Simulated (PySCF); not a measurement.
## C6H12Si: NMR shielding calculation

The run: NMR shielding calculation of C6H12Si, SMILES CC[SiH]1CC=CC1. Method and program: GIAO HF/pcSseg-0 NMR shielding, non-relativistic, gas phase (PySCF 2.14.0).

The geometry comes from this level: GFN2-xTB. Figures and captions count atoms from 1; the log counts them from 0 in places.

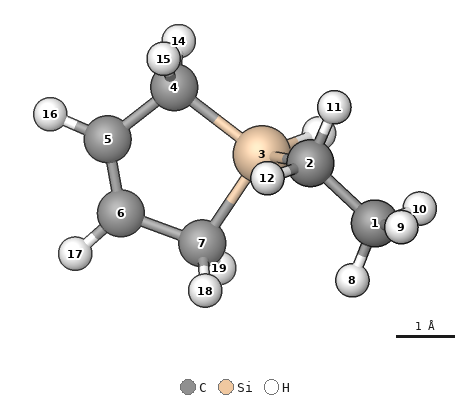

The structure (ball-and-stick view, seen at a tilt; atoms are numbered from 1 in the order of the input).

### The input
```
{"job": {"kind": "nmr", "xc": "HF", "basis": "pcSseg-0", "pop": false}, "charge": 0, "multiplicity": 1}
C      2.739287    -0.141187     0.561624
C      1.634900     0.697343    -0.071679
Si     0.111466    -0.337898    -0.555728
C     -1.351795     0.716810    -1.180851
C     -2.433989     0.474917    -0.172251
C     -2.203129    -0.346905     0.836087
C     -0.864121    -1.014731     0.941636
H      2.379714    -0.631679     1.463046
H      3.595028     0.477539     0.827909
H      3.077175    -0.910981    -0.127909
H      2.033530     1.195730    -0.956188
H      1.344272     1.486611     0.624333
H      0.486589    -1.396343    -1.508469
H     -1.698592     0.414718    -2.169674
H     -1.134774     1.784193    -1.246873
H     -3.378794     0.984268    -0.301939
H     -2.944583    -0.560500     1.593669
H     -0.410302    -0.784639     1.907432
H     -0.991685    -2.098014     0.916631
```

The first line tells a small driver script what to run in PySCF; the rest is the geometry in Å.

Launch command:
```bash
OMP_NUM_THREADS=1 python <driver script> task.json out
```

### The program's output
```
final grid: 143640 points
cycle   1  E = -522.1030625975  dE =  1.387e+00  |g| = 3.628e-01  |ddm| = 4.189e+00
cycle   2  E = -522.1581352026  dE = -5.507e-02  |g| = 1.027e-01  |ddm| = 9.490e-01
cycle   3  E = -522.1620053865  dE = -3.870e-03  |g| = 3.238e-02  |ddm| = 3.019e-01
cycle   4  E = -522.1623432458  dE = -3.379e-04  |g| = 3.826e-03  |ddm| = 7.065e-02
cycle   5  E = -522.1623497288  dE = -6.483e-06  |g| = 7.936e-04  |ddm| = 1.095e-02
cycle   6  E = -522.1623499808  dE = -2.520e-07  |g| = 2.391e-04  |ddm| = 1.936e-03
cycle   7  E = -522.1623500004  dE = -1.958e-08  |g| = 6.463e-05  |ddm| = 4.357e-04
cycle   8  E = -522.1623500022  dE = -1.775e-09  |g| = 1.977e-05  |ddm| = 1.474e-04
cycle   9  E = -522.1623500023  dE = -1.404e-10  |g| = 4.207e-06  |ddm| = 4.056e-05
converged SCF energy = -522.1623500023

GIAO shielding tensors (ppm)
atom      isotropic    diamagn.    paramagn.     s11        s22        s33       span
  0 C      191.887     243.888     -52.001    185.950    187.666    202.045     16.095
  1 C      200.000     256.670     -56.670    194.986    199.646    205.368     10.383
  2 Si     407.266     873.438    -466.172    355.024    429.032    437.742     82.717
  3 C      188.493     257.652     -69.159    176.791    179.242    209.446     32.655
  4 C       54.080     259.308    -205.229    -81.113     79.929    163.423    244.536
  5 C       54.642     258.681    -204.039    -80.545     80.964    163.507    244.052
  6 C      189.364     255.745     -66.381    177.220    180.644    210.227     33.008
  7 H       32.944      28.178       4.765     27.078     32.833     38.920     11.841
  8 H       32.279      29.969       2.310     26.503     29.214     41.120     14.617
  9 H       32.974      29.172       3.802     27.983     30.984     39.957     11.975
 10 H       33.491      34.329      -0.838     27.325     32.262     40.886     13.561
 11 H       33.430      33.179       0.252     27.965     32.638     39.688     11.723
 12 H       29.268      28.864       0.404     25.577     26.991     35.236      9.659
 13 H       32.502      34.478      -1.976     27.177     29.648     40.679     13.502
 14 H       32.779      33.736      -0.958     27.546     30.711     40.078     12.532
 15 H       28.038      29.892      -1.854     25.795     27.936     30.384      4.588
 16 H       28.034      29.689      -1.656     25.773     28.048     30.280      4.507
 17 H       32.716      32.787      -0.071     27.144     31.221     39.782     12.637
 18 H       32.509      33.700      -1.191     27.166     29.882     40.478     13.312
```

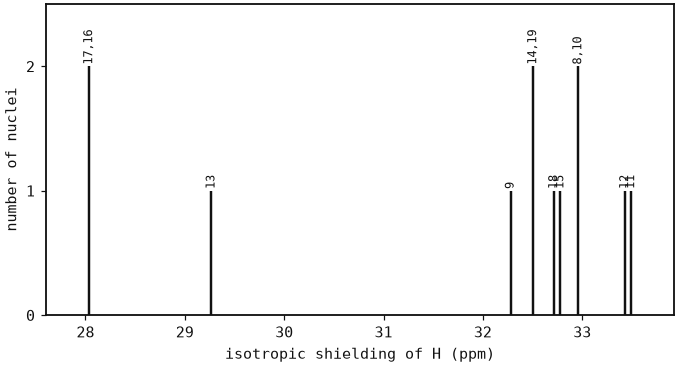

Isotropic shieldings of the hydrogen nuclei in this fixed geometry, labelled by atom number; shielding grows to the right, so chemical shift grows to the left. The least shielded is H17 (28.0 ppm), the most shielded H11 (33.5 ppm).

### Key numbers

| quantity | value |
| --- | --- |
| outcome | converged |
| total energy | −522.162350 hartree |
| HOMO | −9.49 eV |
| LUMO | 4.96 eV |
| dipole moment | 0.49 D |
| isotropic shielding, C | 54.1 to 200.0 ppm |
| isotropic shielding, Si | 407.3 ppm |
| isotropic shielding, H | 28.0 to 33.5 ppm |
| hardware | 1 CPU thread, shared host |
| wall time | 4.2 s |
| peak memory | 0.46 GiB |

### Notes

Settings chosen away from the usual ones: HF/pcSseg-0.

Hardware used: one thread of Intel Xeon Platinum 8488C. The machine was shared with other jobs.
